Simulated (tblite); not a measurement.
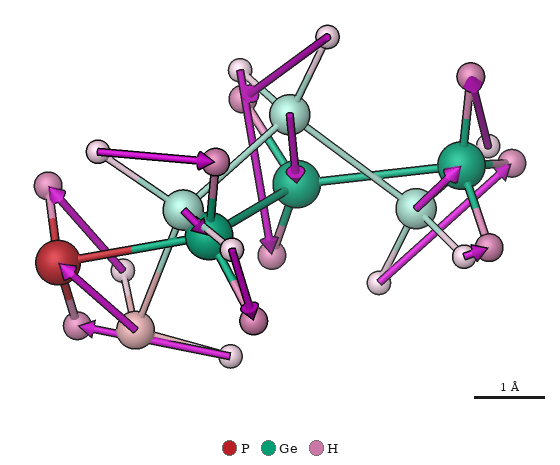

This is a relaxation of Ge3PH9 (charge +1, multiplicity 2). The starting structure is drawn faded, the final one solid; purple arrows show the displacements, at their true length. The two geometries are superimposed by the best rigid fit.

The picture is a ball-and-stick view, seen at a tilt.

Theory: GFN2-xTB geometry optimisation, gas phase (tblite 0.8.0). 

### Describe the change and its energy.

The energy falls by 0.478 eV in 204 geometry steps. The largest move after the best rigid fit is that of an H atom, 2.81 Å. By element the largest moves are H 2.81 Å, P 1.59 Å, Ge 1.35 Å. Near-neighbour distances that change, for instance: Ge–Ge 2.378 → 2.529 Å, Ge–H 1.566 → 1.498 Å, H–P 1.464 → 1.398 Å, Ge–Ge 2.401 → 2.454 Å. Among the angles between lasting bonds that change: Ge–Ge–H 108.6° → 117.7°, Ge–Ge–H 109.8° → 118.5°, H–Ge–H 109.5° → 101.5°. Among other motions, groups turn about Ge–Ge by about 120°, Ge–Ge by about 100°.

Run time: the GFN2-xTB geometry optimisation behind this (13 atoms in its input) took 1.5 s of wall time on one thread of Arm Neoverse V1, with a peak memory of 0.18 GiB. The host was shared, so the time is rough.
